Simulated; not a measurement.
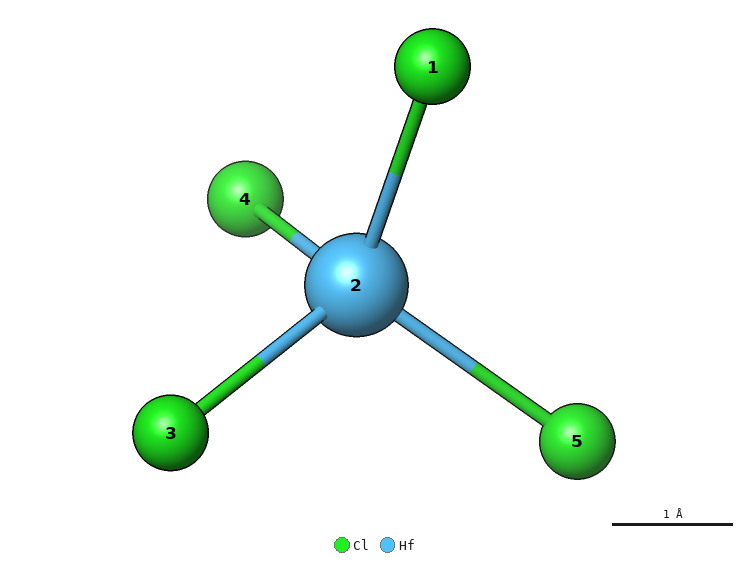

Atoms carry their numbers in the input. Charge 0, singlet. The computed structure is the end point of a PBE0-D4/def2-TZVP optimisation. No frequency run is at hand to confirm it as a minimum.

Give these bond angles: Cl1–Hf2–Cl3.

| angle | degrees |
| --- | --- |
| Cl1–Hf2–Cl3 | 109.5 |

Run time: the PBE0-D4/def2-TZVP relaxation behind this (5 atoms in its input) took 25 s of wall time on one NVIDIA H100 GPU, with 4 threads (processor not recorded). The GPU was shared, and the program was a development build.
